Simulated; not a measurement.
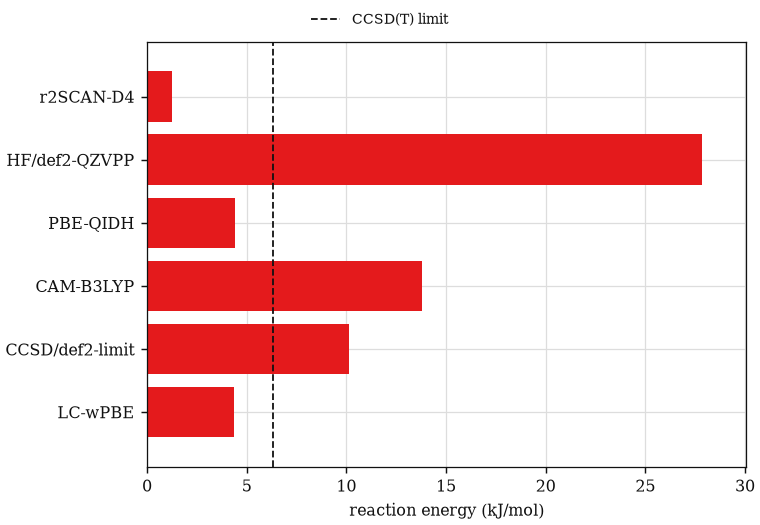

Electronic reaction energy of CH₅MgNS (C[S][Mg][NH2]) + SiNH₂F (N[Si]F) [singlet] → MgNH₂F ([NH2][Mg][F]) + CH₅NSSi (CS[Si]N) [singlet] (SMILES in brackets) at several levels (functionals in def2-TZVPP unless a basis is named), isolated molecules at PBE0-D4 triple-zeta geometries, minima by their frequencies, no zero-point or thermal terms. The line is frozen-core CCSD(T) at the basis limit (MP2 extrapolated from triple and quadruple zeta, plus CCSD(T) less MP2 in a smaller set). PBE-QIDH holds a correlation term that converges slowly with the basis, so part of the distance to the limit is basis error. No dispersion term is added to PBE-QIDH, CAM-B3LYP and LC-wPBE.

What do zero-point energy and temperature add?

Zero-point change 0.7 kJ/mol; at 298.15 K and 1 bar the CCSD(T) limit plus thermal terms gives an enthalpy of reaction of 6.5 and a free energy of 13.6 kJ/mol (harmonic PBE0-D4 modes, ideal gas).

Which level comes closest to the line (CCSD(T) limit), and which misses most?

Closest PBE-QIDH (4.4 kJ/mol), against 6.3 kJ/mol; farthest HF/def2-QZVPP (27.8 kJ/mol).

Note: outer-core shells are correlated without core-valence functions, which makes the correlated values less sure; one conformer of each flexible molecule.
